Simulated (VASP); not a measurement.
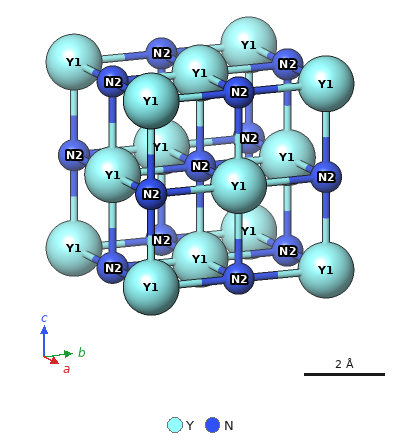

The structure (ball-and-stick view of the cell 4 times as large as that of the calculation, set on its symmetry axes, seen slightly off an axis; atoms are numbered from 1 in the order of the input). Near neighbours in the crystal (not all of them lie inside the picture): Y has 6 N at 2.40 Å; N has 6 Y at 2.40 Å.

# Single-point calculation, with input and output: YN

YN (Fm-3m, 2 atoms in the cell), computed with DFT, plane waves, PAW, settings varied from a PBE run (VASP 6.6.1).

The structure was built on a prototype by a generator. The geometry comes from this level: r2SCAN (a point of a series of strains).

INCAR:
```
ENCUT = 520.000000
SIGMA = 0.020000
EDIFF = 1.00e-07
GGA = PE
PREC = Accurate
IBRION = -1
ISIF = 2
ISMEAR = -1
NBANDS = 15
NSW = 0
LASPH = .TRUE.
LCHARG = .FALSE.
LWAVE = .FALSE.
LREAL = .FALSE.
ISPIN = 2
MAGMOM = 1 -1
NELM = 50
```

KPOINTS:
```
KPOINTS created by Atomic Simulation Environment
0
Monkhorst-Pack
10 10 10
0 0 0
```

POSCAR:
```
Y  N
 1.0000000000000000
     0.0000000000000000    2.3990871798000000    2.3990871798000000
     2.3990871798000000    0.0000000000000000    2.3990871798000000
     2.3990871798000000    2.3990871798000000    0.0000000000000000
 Y   N
   1   1
Cartesian
  0.0000000000000000  0.0000000000000000  0.0000000000000000
  2.3990871797999995  2.3990871797999995  2.3990871797999995
```

Hardware: 1 CPU thread, shared host.

Run as:
```bash
mpirun -np 1 vasp_std
```

OSZICAR:
```
N       E                     dE             d eps       ncg     rms          rms(c)
DAV:   1     0.521397085530E+02    0.52140E+02   -0.84520E+03  6600   0.108E+03
DAV:   2    -0.185505761332E+02   -0.70690E+02   -0.64300E+02  8904   0.230E+02
DAV:   3    -0.213573389020E+02   -0.28068E+01   -0.27901E+01  8363   0.389E+01
DAV:   4    -0.214057122957E+02   -0.48373E-01   -0.48356E-01  8015   0.503E+00
DAV:   5    -0.214064687264E+02   -0.75643E-03   -0.75639E-03  8017   0.519E-01    0.354E+01
DAV:   6    -0.183422515842E+02    0.30642E+01   -0.84080E+00  7293   0.252E+01    0.362E+01
DAV:   7    -0.181824165524E+02    0.15984E+00   -0.54043E-01  8422   0.644E+00    0.255E+01
DAV:   8    -0.181677601706E+02    0.14656E-01   -0.19476E-01 10082   0.383E+00    0.776E+00
DAV:   9    -0.181636571390E+02    0.41030E-02   -0.16517E-02  7749   0.120E+00    0.187E+00
DAV:  10    -0.181623025763E+02    0.13546E-02   -0.35443E-03  9537   0.494E-01    0.675E-01
DAV:  11    -0.181625299946E+02   -0.22742E-03   -0.59522E-04  6734   0.212E-01    0.734E-02
DAV:  12    -0.181625499837E+02   -0.19989E-04   -0.61377E-05  7832   0.686E-02    0.926E-02
DAV:  13    -0.181625536897E+02   -0.37059E-05   -0.63858E-06  8248   0.209E-02    0.422E-02
DAV:  14    -0.181625540979E+02   -0.40822E-06   -0.96813E-07  8114   0.997E-03    0.761E-03
DAV:  15    -0.181625541590E+02   -0.61146E-07   -0.26360E-07  7627   0.404E-03
   1 F= -.18162554E+02 E0= -.18162554E+02  d E =-.529600E-07  mag=    -0.0000
```

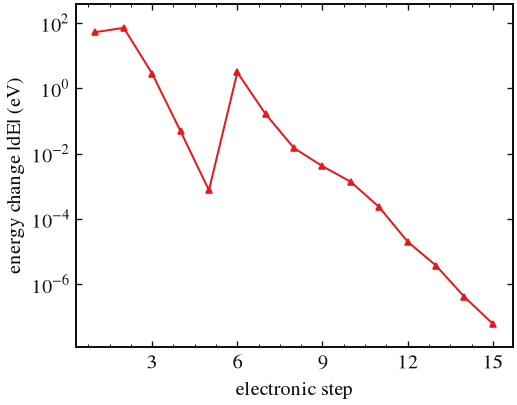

Convergence of the self-consistent field: energy change |dE| against the electronic step. It takes 15 electronic steps. The density is held fixed in the first few steps, and dE rises again when its update begins.

Parts of OUTCAR:
```
k-points           NKPTS =    110   k-points in BZ     NKDIM =    110   number of bands    NBANDS=     15

   NELECT =      16.0000    total number of electrons

   dimension x,y,z NGX =    28 NGY =   28 NGZ =   28
   dimension x,y,z NGXF=    56 NGYF=   56 NGZF=   56

  energy-cutoff  :      520.00
  volume of cell :       27.62
      direct lattice vectors                 reciprocal lattice vectors
     0.000000000  2.399087180  2.399087180    -0.208412601  0.208412601  0.208412601
     2.399087180  0.000000000  2.399087180     0.208412601 -0.208412601  0.208412601
     2.399087180  2.399087180  0.000000000     0.208412601  0.208412601 -0.208412601

 k-points in reciprocal lattice and weights: KPOINTS created by Atomic Simulation Env
   0.05000000  0.05000000  0.05000000       0.002
   0.15000000  0.05000000  0.05000000       0.006
   0.25000000  0.05000000  0.05000000       0.006
   0.35000000  0.05000000  0.05000000       0.006
   0.45000000  0.05000000  0.05000000       0.006
  -0.45000000  0.05000000  0.05000000       0.006
  -0.35000000  0.05000000  0.05000000       0.006
  -0.25000000  0.05000000  0.05000000       0.006
  -0.15000000  0.05000000  0.05000000       0.006
  -0.05000000  0.05000000  0.05000000       0.006
   0.15000000  0.15000000  0.05000000       0.006
   0.25000000  0.15000000  0.05000000       0.012
   0.35000000  0.15000000  0.05000000       0.012
   0.45000000  0.15000000  0.05000000       0.012
  -0.45000000  0.15000000  0.05000000       0.012
  -0.35000000  0.15000000  0.05000000       0.012
  -0.25000000  0.15000000  0.05000000       0.012
  -0.15000000  0.15000000  0.05000000       0.012
  -0.05000000  0.15000000  0.05000000       0.012
   0.25000000  0.25000000  0.05000000       0.006
   0.35000000  0.25000000  0.05000000       0.012
   0.45000000  0.25000000  0.05000000       0.012
  -0.45000000  0.25000000  0.05000000       0.012
  -0.35000000  0.25000000  0.05000000       0.012
  -0.25000000  0.25000000  0.05000000       0.012
  -0.15000000  0.25000000  0.05000000       0.012
  -0.05000000  0.25000000  0.05000000       0.012
   0.35000000  0.35000000  0.05000000       0.006
   0.45000000  0.35000000  0.05000000       0.012
  -0.45000000  0.35000000  0.05000000       0.012
  -0.35000000  0.35000000  0.05000000       0.012
  -0.25000000  0.35000000  0.05000000       0.012
  -0.15000000  0.35000000  0.05000000       0.012
  -0.05000000  0.35000000  0.05000000       0.012
   0.45000000  0.45000000  0.05000000       0.006
  -0.45000000  0.45000000  0.05000000       0.012
  -0.35000000  0.45000000  0.05000000       0.012
  -0.25000000  0.45000000  0.05000000       0.012
  -0.15000000  0.45000000  0.05000000       0.012
  -0.05000000  0.45000000  0.05000000       0.012
  -0.45000000 -0.45000000  0.05000000       0.006
  -0.35000000 -0.45000000  0.05000000       0.012
  -0.25000000 -0.45000000  0.05000000       0.012
  -0.15000000 -0.45000000  0.05000000       0.012
  -0.35000000 -0.35000000  0.05000000       0.006
  -0.25000000 -0.35000000  0.05000000       0.012
  -0.15000000 -0.35000000  0.05000000       0.012
  -0.25000000 -0.25000000  0.05000000       0.006
  -0.15000000 -0.25000000  0.05000000       0.012
  -0.15000000 -0.15000000  0.05000000       0.006
   0.15000000  0.15000000  0.15000000       0.002
   0.25000000  0.15000000  0.15000000       0.006
   0.35000000  0.15000000  0.15000000       0.006
   0.45000000  0.15000000  0.15000000       0.006
  -0.45000000  0.15000000  0.15000000       0.006
  -0.35000000  0.15000000  0.15000000       0.006
  -0.25000000  0.15000000  0.15000000       0.006
  -0.15000000  0.15000000  0.15000000       0.006
   0.25000000  0.25000000  0.15000000       0.006
   0.35000000  0.25000000  0.15000000       0.012
   0.45000000  0.25000000  0.15000000       0.012
  -0.45000000  0.25000000  0.15000000       0.012
  -0.35000000  0.25000000  0.15000000       0.012
  -0.25000000  0.25000000  0.15000000       0.012
  -0.15000000  0.25000000  0.15000000       0.012
   0.35000000  0.35000000  0.15000000       0.006
   0.45000000  0.35000000  0.15000000       0.012
  -0.45000000  0.35000000  0.15000000       0.012
  -0.35000000  0.35000000  0.15000000       0.012
  -0.25000000  0.35000000  0.15000000       0.012
  -0.15000000  0.35000000  0.15000000       0.012
   0.45000000  0.45000000  0.15000000       0.006
  -0.45000000  0.45000000  0.15000000       0.012
  -0.35000000  0.45000000  0.15000000       0.012
  -0.25000000  0.45000000  0.15000000       0.012
  -0.15000000  0.45000000  0.15000000       0.012
  -0.45000000 -0.45000000  0.15000000       0.006
  -0.35000000 -0.45000000  0.15000000       0.012
  -0.25000000 -0.45000000  0.15000000       0.012
  -0.35000000 -0.35000000  0.15000000       0.006
  -0.25000000 -0.35000000  0.15000000       0.012
  -0.25000000 -0.25000000  0.15000000       0.006
   0.25000000  0.25000000  0.25000000       0.002
   0.35000000  0.25000000  0.25000000       0.006
   0.45000000  0.25000000  0.25000000       0.006
  -0.45000000  0.25000000  0.25000000       0.006
  -0.35000000  0.25000000  0.25000000       0.006
  -0.25000000  0.25000000  0.25000000       0.006
   0.35000000  0.35000000  0.25000000       0.006
   0.45000000  0.35000000  0.25000000       0.012
  -0.45000000  0.35000000  0.25000000       0.012
  -0.35000000  0.35000000  0.25000000       0.012
  -0.25000000  0.35000000  0.25000000       0.012
   0.45000000  0.45000000  0.25000000       0.006
  -0.45000000  0.45000000  0.25000000       0.012
  -0.35000000  0.45000000  0.25000000       0.012
  -0.25000000  0.45000000  0.25000000       0.012
  -0.45000000 -0.45000000  0.25000000       0.006
  -0.35000000 -0.45000000  0.25000000       0.012
  -0.35000000 -0.35000000  0.25000000       0.006
   0.35000000  0.35000000  0.35000000       0.002
   0.45000000  0.35000000  0.35000000       0.006
  -0.45000000  0.35000000  0.35000000       0.006
  -0.35000000  0.35000000  0.35000000       0.006
   0.45000000  0.45000000  0.35000000       0.006
  -0.45000000  0.45000000  0.35000000       0.012
  -0.35000000  0.45000000  0.35000000       0.012
  -0.45000000 -0.45000000  0.35000000       0.006
   0.45000000  0.45000000  0.45000000       0.002
  -0.45000000  0.45000000  0.45000000       0.006

 E-fermi :   4.6191

 k-point     1 :       0.0500    0.0500    0.0500
  band No.  band energies     occupation
      1     -36.0921      1.00000
      2     -15.7263      1.00000
      3     -15.6880      1.00000
      4     -15.6880      1.00000
      5      -8.5090      1.00000
      6       4.3170      1.00000
      7       4.3940      0.99999
      8       4.3940      0.99999
      9       7.7494      0.00000
     10       7.7909      0.00000
     11       7.7909      0.00000
     12       9.3347      0.00000
     13       9.9901      0.00000
     14       9.9901      0.00000
     15      15.6915      0.00000

 k-point     2 :       0.1500    0.0500    0.0500
  band No.  band energies     occupation
      1     -36.0733      1.00000
      2     -15.9125      1.00000
      3     -15.7245      1.00000
      4     -15.6888      1.00000
      5      -8.2486      1.00000
      6       3.5034      1.00000
      7       3.8534      1.00000
      8       4.1565      1.00000
      9       7.7670      0.00000
     10       7.9787      0.00000
     11       8.3809      0.00000
     12       9.8069      0.00000
     13      10.6060      0.00000
     14      10.9193      0.00000
     15      16.5790      0.00000

 k-point     3 :       0.2500    0.0500    0.0500
  band No.  band energies     occupation
      1     -36.0329      1.00000
      2     -16.2958      1.00000
      3     -15.7618      1.00000
      4     -15.7090      1.00000
      5      -7.7204      1.00000
      6       2.3248      1.00000
      7       3.1185      1.00000
      8       3.4480      1.00000
      9       8.0395      0.00000
     10       8.6355      0.00000
     11       9.2541      0.00000
     12      10.9041      0.00000
     13      11.9174      0.00000
     14      12.3628      0.00000
     15      18.2693      0.00000

 k-point     4 :       0.3500    0.0500    0.0500
  band No.  band energies     occupation
      1     -35.9860      1.00000
      2     -16.6946      1.00000
      3     -15.7930      1.00000
      4     -15.7407      1.00000
      5      -7.1367      1.00000
      6       1.2423      1.00000
      7       2.5152      1.00000
      8       2.7591      1.00000
      9       8.6806      0.00000
     10       9.6250      0.00000
     11      10.2949      0.00000
     12      12.0191      0.00000
     13      13.2647      0.00000
     14      13.8715      0.00000
     15      19.1486      0.00000

 k-point     5 :       0.4500    0.0500    0.0500
  band No.  band energies     occupation
      1     -35.9506      1.00000
      2     -16.9697      1.00000
      3     -15.8080      1.00000
      4     -15.7717      1.00000
      5      -6.7021      1.00000
      6       0.5163      1.00000
      7       2.1727      1.00000
      8       2.2931      1.00000
      9       9.7000      0.00000
     10      10.6812      0.00000
     11      11.0018      0.00000
     12      12.2324      0.00000
     13      14.5716      0.00000
     14      15.0296      0.00000
     15      18.9019      0.00000

 [... the levels of 104 k-points are left out ...]

 k-point   110 :      -0.4500    0.4500    0.4500
  band No.  band energies     occupation
      1     -35.9360      1.00000
      2     -17.0040      1.00000
      3     -15.8708      1.00000
      4     -15.8002      1.00000
      5      -6.6802      1.00000
      6       0.4902      1.00000
      7       2.1798      1.00000
      8       2.2553      1.00000
      9      10.2244      0.00000
     10      10.3057      0.00000
     11      11.1245      0.00000
     12      12.7326      0.00000
     13      15.1139      0.00000
     14      15.2643      0.00000
     15      18.3278      0.00000

  Total        2.0610922      2.0610922      2.0610922     -0.0000000     -0.0000000      0.0000000
  in kB      119.5748674    119.5748674    119.5748674     -0.0000000     -0.0000000      0.0000000
  external PRESSURE =     119.5748674 kB  Pullay stress =       0.0000000 kB

 POSITION                                       TOTAL-FORCE (eV/Angst)
 -----------------------------------------------------------------------------------
      0.00000      0.00000      0.00000         0.000000      0.000000      0.000000
      2.39909      2.39909      2.39909        -0.000000     -0.000000     -0.000000
 -----------------------------------------------------------------------------------
    total drift:                                0.000000      0.000000      0.000000

  FREE ENERGIE OF THE ION-ELECTRON SYSTEM (eV)
  ---------------------------------------------------
  free  energy   TOTEN  =       -18.1625541590 eV

  energy  without entropy=      -18.1625541061  energy(sigma->0) =      -18.16255413
```

Summary:

| quantity | value |
| --- | --- |
| outcome | converged |
| space group (tolerance 0.01 Å) | Fm-3m (225) |
| electrons treated | 16 |
| free energy | −18.1626 eV |
| Fermi energy | 4.619 eV |
| pressure | 11.96 GPa |
| largest force (length of the vector) | under 0.001 eV/Å |
| wall time | 2.1 min |
| peak memory | 0.25 GiB |

Remarks:

Settings chosen away from the usual ones: ISPIN = 2; MAGMOM = 1 -1; NELM = 50. The cell is under a pressure of 12.0 GPa at this level, so it is not at its equilibrium volume.

Hardware used: one MPI rank of Intel Xeon Platinum 8488C. The machine was shared with other jobs.
